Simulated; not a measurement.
Run report: GdCu5, density-of-states calculation (part 1 of 3)

The run: density-of-states calculation of GdCu5 (disordered cell, 18 atoms in the cell). Method and program: DFT PBE, scalar-relativistic, plane waves, PAW, spin-polarised.

It belongs to a series of runs on one base structure; here: the glass on a finer mesh. Figures and captions count atoms from 1; the log counts them from 0 in places.

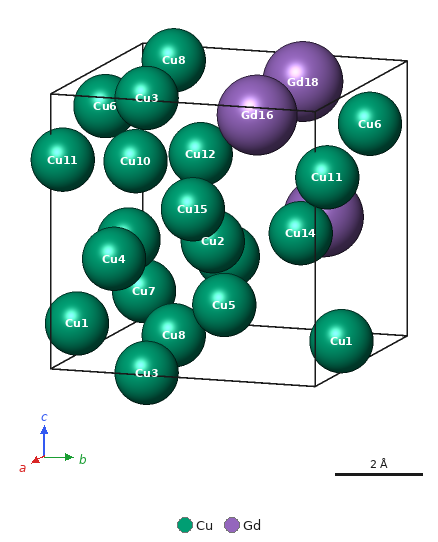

*The structure as given in the input (spheres-only view of the cell of the calculation, seen slightly off an axis; atoms are numbered from 1 in the order of the input). An atom can appear more than once, as a periodic image.*

The input
```yaml
crystal:
  lattice:
    - [6.5024993629, 0.0, 0.0]
    - [0.0, 6.5024993629, 0.0]
    - [0.0, 0.0, 6.5024993629]
  atoms:
    - { symbol: Cu, position: [0.684389029, 0.9896965147, 0.1062192754] }
    - { symbol: Cu, position: [0.5235974476, 0.4470287219, 0.4048468966] }
    - { symbol: Cu, position: [0.8475200918, 0.3097918959, -0.0225844698] }
    - { symbol: Cu, position: [0.8497509542, 0.1876166742, 0.3847009193] }
    - { symbol: Cu, position: [0.8306632295, 0.5975819503, 0.2395641829] }
    - { symbol: Cu, position: [0.3344269958, 0.9751396339, 0.8313357972] }
    - { symbol: Cu, position: [0.0968947254, 0.0383381408, 0.1190422] }
    - { symbol: Cu, position: [0.4185894247, 0.2628491611, 1.0320213815] }
    - { symbol: Cu, position: [0.4196179549, 0.0922503542, 0.3694396767] }
    - { symbol: Cu, position: [0.6100240186, 0.1852318304, 0.6953503933] }
    - { symbol: Cu, position: [0.9507178725, 1.0287949614, 0.7537691555] }
    - { symbol: Cu, position: [0.221916146, 0.29623226, 0.6563422346] }
    - { symbol: Cu, position: [0.1565543503, 0.3758003957, 0.2781459366] }
    - { symbol: Cu, position: [0.7257786577, 0.8501357117, 0.4975935327] }
    - { symbol: Cu, position: [0.866705966, 0.4915114618, 0.5876101822] }
    - { symbol: Gd, position: [0.5858688248, 0.6363437645, 0.8877428797], spin: 7.68 }
    - { symbol: Gd, position: [0.1889118783, 0.7487329933, 0.451248345], spin: 7.58 }
    - { symbol: Gd, position: [0.1006098267, 0.6401511083, 0.9204117901], spin: 7.67 }
basis:
  ecutwfc: 420
kpoints:
  mp_grid: { grid: [2, 2, 2] }
hamiltonian:
  xc: pbe
scf:
  occupations: { method: gaussian, width: 0.05 }
  lower_state_search: "off"
  n_extra_bands: 126
output:
  forces: true
  stress: true
  eigenvalues: true
  populations: true
  hubbard: { sites: [{ species: Gd, l: f }] }
  dos: { projected: true, de: 0.05 }
  bader: true
  write_density: true
  write_potential: true
  elf: true
  volumetric_format: npy
magnetization:
  spin_polarized: true
checkpoint:
  read: start.run
  write: ck
  compress: false
  write_wavefunctions: false
  write_every: 100000
```

Launch command:
```bash
dft run input.yaml --threads 8 --pin off --max-ram 14336MiB --backend cpu --events-out ev --progress --plain --runs-dir out
```

Output
```
Warning: checkpoint.read: spin seed differs: saved e64acdb8d6d1…, current eb0acb92d1f9…; the loaded state replaces the seed-built initial guess (but the starting_ns of a DFT+U solve that opens without the state's occupation matrices), so the run may converge into the producing seed's basin, or, where the symmetry group that follows from this deck's starting moments and starting_ns does not hold the saved magnetisation, lose that magnetisation at its first build. Where atoms have moved since the state was saved, this difference can also decide whether moments are moved with them. A self-consistent run of this deck without the state starts from its starting moments and, under a DFT+U term, its starting_ns
Gd: projections on atomic orbitals take those of the free atom [Kr 4d10] 4f7 5s2 5p6 5d1 6s2, of charge +0.00 (hamiltonian.pseudopotentials.projection_atoms); the dataset's partial waves leave at most 2.5e-4 of an orbital's norm unspanned inside its sphere
scf.n_extra_bands = 126 over 170 filled bands (N_el = 339.0): the run solves 296 bands
Engine: dft, aarch64-unknown-linux-gnu
Pseudopotentials: kind: paw
Pseudopotential: Cu, paw, valence charge 19, recommended cutoff 420 eV (normal), Cu.paw
Pseudopotential: Gd, paw, valence charge 18, recommended cutoff 420 eV (normal), Gd.paw
Functional definition: PBE
  parameter kappa = 0.804
  parameter beta = 0.06672455060314922
  exchange = pbe_x(kappa = kappa, mu = beta*pi^2/3)
  correlation = pbe_c(beta = beta)
Crystal: 18 atoms, lattice volume = 274.942 Å³
Basis set: ecut = 420 eV, 5449 PW (Γ), exchange–correlation on 90×90×90 points (8 copies of the dense FFT grid, shifted against one another)
Bands: 296, of which v1, the nominal top of the filled ones, is band 170 counted from 1 (169 counted from 0)
Symmetry: 1 space group operations
Space group: P1 (ITA 1), of the structure as read, at distance tolerance 6.5e-5 Å
Magnetic group: BNS 1.1 (UNI 1), of the structure as read, at distance tolerance 6.5e-5 Å
k-points: 8
Non-local potential: Cu, projectors of the file, l = 0: 3, l = 1: 2, l = 2: 3, l = 3: 1
Non-local potential: Gd, projectors of the file, l = 0: 3, l = 1: 2, l = 2: 2, l = 3: 3
PAW form: soft (Blöchl's): semilocal exchange-correlation on the pseudo side does not see the compensation charge
PAW one-centre angular grid: Cu, 590 points (default); XC on 64 Gauss nodes
PAW one-centre angular grid: Gd, 590 points (default); XC on 64 Gauss nodes
Initial density: read from a saved state, or passed on in memory by an earlier SCF of this step, an earlier step, the calling program or the single point that the run made first
Stability of the state it starts from, as read at its close in the collinear treatment: not read negative (Ritz values of 1 − χ₀K, real part plus size of imaginary part, from 0.96 to 1.1, by its mixing steps under no symmetry); its run was given moments
Starting moments: Σ|m| = 22.93 μB on 3 of 18 sites; this step starts from the density that it was given
Initial wavefunctions: pseudopotential atomic-orbital guess
Functional: x = pbe(κ = 0.804, μ = 0.2195149727645171), c = pbe(β = 0.06672455060314922)
iter 1 solved again at ethr=2.27e-4 eV; its pass at ethr=3.10e-3 eV (dr2=7.70e-1 eV) is discarded
SCF iter   1: F=—  HF=-127373.592329 eV  |F-HF|=—  |Δ(HF+E_count)|=         —  Δρ=7.24e-3 (↑7.24e-3 ↓7.10e-3)  dr2=7.72e-1  dr2_m=2.22e-2  M=21.611 μB ∫|m|=21.730 μB  β_m=0.30  ethr=2.27e-4  ⟨swp⟩=11.6  Hψ=27145  notcnv=0  defer=10
preconditioner: auto → Kerker (q_TF=auto, 2.825 Å⁻¹)  [metal: Δε(μ)=0.022 eV  Ē_g=17.859 eV  σ=0.050 eV  W_gap=0.25  n_scr=92 (ndim 8)  ℏωp=32.7 eV  f_vac=0.008  D(μ)=10.78/eV (n_scr^D=80)]
spin=Collinear: Kerker preconditioning applied to the charge; magnetization (m = ρ↑ − ρ↓) channel mixes plain (no charge-response kernel on spin).
SCF iter   2: F=—  HF=-127373.531187 eV  |F-HF|=—  |Δ(HF+E_count)|=   6.11e-2  Δρ=4.56e-3 (↑4.56e-3 ↓4.55e-3)  dr2=3.68e-1  dr2_m=1.14e-2  M=21.722 μB ∫|m|=21.833 μB  β_m=0.45  ethr=2.27e-4  ⟨swp⟩=2.2  Hψ=5922  notcnv=0  defer=1422
SCF iter   3: F=—  HF=-127373.502544 eV  |F-HF|=—  |Δ(HF+E_count)|=   2.86e-2  Δρ=4.41e-3 (↑4.18e-3 ↓4.41e-3)  dr2=2.84e-1  dr2_m=3.13e-3  M=21.803 μB ∫|m|=21.905 μB  β_m=0.41  ethr=1.09e-4  ⟨swp⟩=2.3  Hψ=5270  notcnv=0  defer=1422
SCF iter   4: F=—  HF=-127373.465928 eV  |F-HF|=—  |Δ(HF+E_count)|=   3.66e-2  Δρ=1.61e-3 (↑1.54e-3 ↓1.61e-3)  dr2=3.08e-2  dr2_m=7.67e-4  M=21.922 μB ∫|m|=22.023 μB  β_m=0.43  ethr=8.38e-5  ⟨swp⟩=2.2  Hψ=5041  notcnv=0  defer=1635
SCF iter   5: F=—  HF=-127373.463776 eV  |F-HF|=—  |Δ(HF+E_count)|=   2.15e-3  Δρ=1.01e-3 (↑1.01e-3 ↓8.79e-4)  dr2=1.32e-2  dr2_m=6.00e-4  M=21.961 μB ∫|m|=22.066 μB  β_m=0.55  ethr=9.09e-6  ⟨swp⟩=2.1  Hψ=5449  notcnv=0  defer=1635
SCF iter   6: F=—  HF=-127373.463607 eV  |F-HF|=—  |Δ(HF+E_count)|=   1.69e-4  Δρ=6.69e-4 (↑4.37e-4 ↓6.69e-4)  dr2=3.11e-3  dr2_m=1.37e-4  M=22.009 μB ∫|m|=22.117 μB  β_m=0.51  ethr=3.89e-6  ⟨swp⟩=2.1  Hψ=6078  notcnv=0  defer=1637
SCF iter   7: F=—  HF=-127373.463217 eV  |F-HF|=—  |Δ(HF+E_count)|=   3.90e-4  Δρ=2.81e-4 (↑2.74e-4 ↓2.81e-4)  dr2=1.09e-3  dr2_m=2.03e-5  M=22.009 μB ∫|m|=22.117 μB  β_m=0.54  ethr=9.18e-7  ⟨swp⟩=2.0  Hψ=5687  notcnv=0  defer=1637
SCF iter   8: F=—  HF=-127373.463197 eV  |F-HF|=—  |Δ(HF+E_count)|=   2.00e-5  Δρ=2.39e-4 (↑2.39e-4 ↓2.38e-4)  dr2=6.02e-4  dr2_m=6.36e-6  M=22.015 μB ∫|m|=22.122 μB  β_m=0.55  ethr=3.20e-7  ⟨swp⟩=2.0  Hψ=4924  notcnv=0  defer=1637
SCF iter   9: F=—  HF=-127373.463237 eV  |F-HF|=—  |Δ(HF+E_count)|=   3.99e-5  Δρ=1.98e-4 (↑1.87e-4 ↓1.98e-4)  dr2=3.53e-4  dr2_m=5.57e-6  M=22.017 μB ∫|m|=22.124 μB  β_m=0.52  ethr=1.78e-7  ⟨swp⟩=2.0  Hψ=4921  notcnv=0  defer=1637
SCF iter  10: F=—  HF=-127373.463211 eV  |F-HF|=—  |Δ(HF+E_count)|=   2.59e-5  Δρ=1.02e-4 (↑7.83e-5 ↓1.02e-4)  dr2=1.01e-4  dr2_m=2.51e-6  M=22.017 μB ∫|m|=22.124 μB  β_m=0.57  ethr=1.04e-7  ⟨swp⟩=2.1  Hψ=4627  notcnv=0  defer=1637
SCF iter  11: F=—  HF=-127373.463187 eV  |F-HF|=—  |Δ(HF+E_count)|=   2.48e-5  Δρ=6.48e-5 (↑6.04e-5 ↓6.48e-5)  dr2=3.79e-5  dr2_m=3.67e-7  M=22.018 μB ∫|m|=22.125 μB  β_m=0.49  ethr=2.97e-8  ⟨swp⟩=2.0  Hψ=5040  notcnv=0  defer=1637
SCF iter  12: F=—  HF=-127373.463012 eV  |F-HF|=—  |Δ(HF+E_count)|=   1.75e-4  Δρ=3.06e-5 (↑2.46e-5 ↓3.06e-5)  dr2=1.10e-5  dr2_m=2.97e-7  M=22.018 μB ∫|m|=22.125 μB  β_m=0.62  ethr=1.12e-8  ⟨swp⟩=2.1  Hψ=5793  notcnv=0  defer=1639
SCF iter  13: F=—  HF=-127373.463014 eV  |F-HF|=—  |Δ(HF+E_count)|=   1.79e-6  Δρ=4.05e-5 (↑3.75e-5 ↓4.05e-5)  dr2=1.34e-5  dr2_m=1.01e-7  M=22.017 μB ∫|m|=22.124 μB  β_m=0.55  ethr=3.26e-9  ⟨swp⟩=2.0  Hψ=5603  notcnv=0  defer=1639
SCF iter  14: F=—  HF=-127373.463012 eV  |F-HF|=—  |Δ(HF+E_count)|=   1.46e-6  Δρ=1.77e-5 (↑1.50e-5 ↓1.77e-5)  dr2=2.84e-6  dr2_m=7.76e-8  M=22.018 μB ∫|m|=22.124 μB  β_m=0.52  ethr=3.26e-9  ⟨swp⟩=2.0  Hψ=5475  notcnv=0  defer=1639
SCF iter  15: F=—  HF=-127373.463012 eV  |F-HF|=—  |Δ(HF+E_count)|=   5.26e-8  Δρ=1.20e-5 (↑1.20e-5 ↓1.19e-5)  dr2=1.17e-6  dr2_m=3.51e-8  M=22.017 μB ∫|m|=22.124 μB  β_m=0.56  ethr=8.36e-10  ⟨swp⟩=2.1  Hψ=4691  notcnv=0  defer=1639
SCF iter  16: F=—  HF=-127373.463012 eV  |F-HF|=—  |Δ(HF+E_count)|=   2.17e-8  Δρ=6.90e-6 (↑6.65e-6 ↓6.90e-6)  dr2=5.38e-7  dr2_m=1.63e-8  M=22.017 μB ∫|m|=22.124 μB  β_m=0.62  ethr=3.46e-10  ⟨swp⟩=2.0  Hψ=4783  notcnv=0  defer=1639
SCF iter  17: F=—  HF=-127373.463012 eV  |F-HF|=—  |Δ(HF+E_count)|=   7.95e-8  Δρ=8.54e-6 (↑7.59e-6 ↓8.54e-6)  dr2=4.86e-7  dr2_m=7.81e-9  M=22.017 μB ∫|m|=22.123 μB  β_m=0.51  ethr=1.59e-10  ⟨swp⟩=2.0  Hψ=5577  notcnv=0  defer=1639
SCF iter  18: F=-127373.463012 eV  HF=-127373.463012 eV  |F-HF|=5.58e-8  |Δ(HF+E_count)|=   5.72e-8  Δρ=2.81e-6 (↑2.70e-6 ↓2.81e-6)  dr2=8.16e-8  dr2_m=2.16e-9  M=22.017 μB ∫|m|=22.123 μB  ethr=2.95e-11  ⟨swp⟩=14.1  Hψ=38644  notcnv=0
SCF 1 converged in 18 iterations: F = -127373.463012 eV  dr2 = 8.16e-8
  greatest PAW one-centre occupation: 1.000 electrons in one spin orbital (limit 2), on the Cu atom at site 0 (counted from 0), in its partial waves of l = 0
```

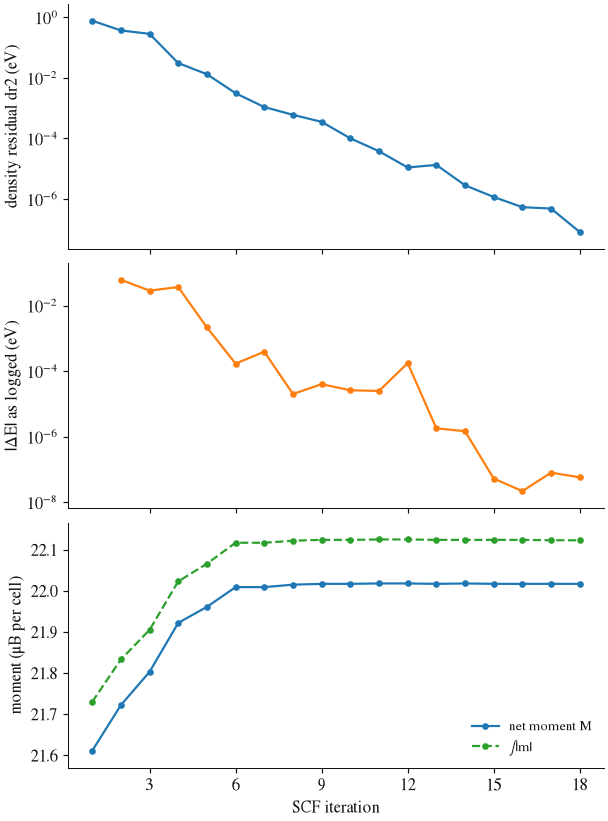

*Convergence of the self-consistent field: density residual dr2, size of the energy change and magnetic moment against the SCF iteration.*

The residual falls almost steadily, with no more than small rises. The net moment goes from 21.6 to 22.0 μB per cell.

```
SCF converged after 18 iterations
Magnetization: 22.0169 μB (180.5084 up, 158.4916 down)
Absolute magnetization: 22.1619 μB (∫|ρ↑−ρ↓|, with the PAW one-centre terms)
Spin contamination: 0.0989 ħ² per cell (⟨S²⟩ above its minimum at these occupations)
Per-site moments (μB) at R_I (Å): [(0.007661560453232458, 1.0180978367622184), (0.0011556638610164514, 0.9961815955114917), (0.019666609937676806, 1.0022789319440424), (0.0036303106769727924, 0.9811858765790958), (0.02490169618186323, 0.9807251414457963), (0.030910571558334262, 0.9676114066259162), (0.008681240356630943, 1.013441023194611), (0.0017231124441594535, 0.9676114066259162), (0.007715543603747443, 0.9961815955114917), (0.002047348711368894, 0.9985310397209646), (0.0051981192262028734, 1.0022789319440424), (0.008481209786190016, 1.026237736013564), (0.008230562718885337, 1.006821961887758), (0.007089626498629977, 1.0084924264762416), (0.013826117590967722, 0.9807251414457963), (6.999142069374941, 1.1417427429329279), (6.946666995316548, 1.1062260625235367), (7.0051772183955325, 1.1215088437647303)]
Free energy (F): -127373.463012 eV
Harris-Foulkes:  -127373.463012 eV  (|F-HF|=5.58e-8)
Internal energy: -127373.453371 eV  (E = F + TS)
E sigma→0 (E₀):  -127373.458191 eV
Entropy (-TS):   -0.009641 eV (-0.536 meV/atom)
Fermi energy:    15.252603 eV
--- Per-component energies (eV) ---
  E_band       = -5804.974601
  E_kinetic    = 5716.918539
  E_local      = -76537.241887  (includes V_loc(G=0)·N_el)
  E_nonlocal   = 6709.200831
  E_hartree    = 33943.612425
  E_xc         = -2043.833813
  E_vxc        = -2493.005206  (∫ρ·V_xc dr)
  E_paw        = -44290.117092  (= ΣΔE_a)
  E_vpaw       = -7088.047438  (= ΣTr[D̂ρ^β])
  E_aug_tail   = 0.004185  (compensation charges beyond the density's cutoff)
  E_ewald      = -50871.996559
  E_smearing   = -0.009641  (= −TS)
  E_closure    = 0.000000  (closes the sum)
  Σ components = -127373.463012   (vs F -127373.463012, Δ=0.00e0)
--- Forces (eV/Å), atoms counted from 1 ---
  atom   1  Cu     0.28411669    -0.31771472     0.01640168
  atom   2  Cu    -0.11084422     0.31641858    -0.05604485
  atom   3  Cu    -0.09620190    -0.37464056     0.33387977
  atom   4  Cu     0.01194456    -0.16368726    -0.13158401
  atom   5  Cu    -0.24734060     0.06507324     0.03992610
  atom   6  Cu     0.03172470     0.06413840    -0.41021463
  atom   7  Cu    -0.09328809    -0.00937223    -0.01780787
  atom   8  Cu    -0.00014962     0.41554671     0.18320573
  atom   9  Cu     0.17279437    -0.11079037    -0.01193535
  atom  10  Cu     0.00726104     0.15195662     0.05901717
  atom  11  Cu    -0.07340492    -0.11639993    -0.12116733
  atom  12  Cu     0.14553670     0.22522279    -0.13025593
  atom  13  Cu     0.06673100    -0.24420670    -0.10386330
  atom  14  Cu    -0.46054392    -0.27029180    -0.08304569
  atom  15  Cu     0.04492392    -0.39223867     0.62972696
  atom  16  Gd    -0.31366361     0.08433582    -0.59280018
  atom  17  Gd     0.67624066     0.99057007     0.07866139
  atom  18  Gd    -0.04583665    -0.31387818     0.31794522
  max |Σ_I F_I| component: 4.49e-5 eV/Å
--- Stress (GPa, compression-positive) ---
        1.381460       2.474618      -0.609128
        2.474619       5.675379       1.159764
       -0.609128       1.159764       1.753492
  P = ⅓ Tr σ = 2.9368 GPa (29.368 kbar)
--- Band table (eV; the first three rows and the last of 16) ---
  k-point 0 ↑: bands = ["-97.8805", "-97.7999", "-97.7673", "-97.7480", "-97.7209", "-97.5143", "-97.5103", "-97.4587", "-97.4211", "-97.3957", ... 86 levels left out ..., "10.8210", "10.8282", "10.8398", "10.8466", "10.8555", "10.8663", "10.8985", "10.9232", "10.9869", "11.0782", "11.1380", "11.1660", "11.1947", "11.1977", "11.2091", "11.2774", "11.3434", "11.3982", "11.4396", "11.4874", "11.5195", "11.5601", "11.5741", "11.6129", "11.6315", "11.7274", "11.7528", "11.7605", "11.8296",
      "11.9153", "11.9485", "11.9733", "11.9913", "12.0132", "12.0432", "12.1241", "12.1391", "12.1754", "12.2342", "12.2717", "12.2769", "12.3289", "12.3489", "12.3697", "12.4253", "12.4545", "12.4650", "12.4951", "12.5527", "12.5657", "12.5775", "12.5922", "12.6244", "12.6470", "12.6775", "12.7442", "12.7482", "12.7783", "12.8197", "12.8589", "12.8851", "12.9561", "12.9628", "12.9872", "13.0308", "13.0325", "13.0782", "13.1098", "13.1335",
      "13.1879", "13.2066", "13.2302", "13.2519", "13.2658", "13.3123", "13.4084", "13.4418", "13.4699", "13.5960", "13.8493", "13.9784", "14.1621", "14.3408", "14.7425", "15.2193", "15.5818", "15.7921", "15.9130", "16.2300", "16.3025", "16.5391", "16.7114", "16.8264", "17.0933", "17.5187", "17.7625", "18.0430", "18.4235", "19.0625", "19.1422", "19.3697", "19.5592", "19.6460", "20.0887", "20.2247", "20.4784", "21.1953", "21.9153", "22.1688",
      "22.2295", "22.7442", "23.1224", "23.2851", "23.5553", "23.8574", "24.1388", "24.2679", "24.5176", "24.9172", "25.1519", "25.5346", "25.6706", "25.8768", "25.9142", "26.2603", "26.4413", "26.4976", "26.6703", "26.8926", "26.9217", "27.0780", "27.2740", "27.3619", "27.6192", "27.8769", "27.9130", "28.0287", "28.4450", "28.7565", "28.8648", "28.9004", "29.2293", "29.3630", "29.4802", "29.8652", "29.9670", "30.0464", "30.1899", "30.4203",
      "30.6592", "30.9326", "31.0717", "31.3293", "31.6217", "32.0615", "32.3097", "32.5167", "32.9943", "33.1194", "33.4274", "33.7144", "33.8603", "34.0608", "34.4224", "34.6252", "34.8674", "35.3490", "35.9152", "35.9745", "36.4969", "36.5897", "36.8170", "36.9808", "37.2983", "37.3994", "37.6311", "37.7342", "37.8004", "38.0290", "38.1492", "38.4746", "38.6085", "38.7126", "38.7626", "38.9115", "38.9140", "39.1262", "39.2738", "39.3998",
      "39.7362", "39.8045", "39.9422", "40.1120", "40.3319", "40.4977", "40.6022", "40.8842", "40.9489", "41.1460", "41.2389"]
```

Time and hardware: the PBE single point behind this (18 atoms in its input) took 49 s of wall time on 8 threads of Arm Neoverse V2, with a peak memory of 2.9 GiB. The host was shared, so the time is rough. The program was a development build.
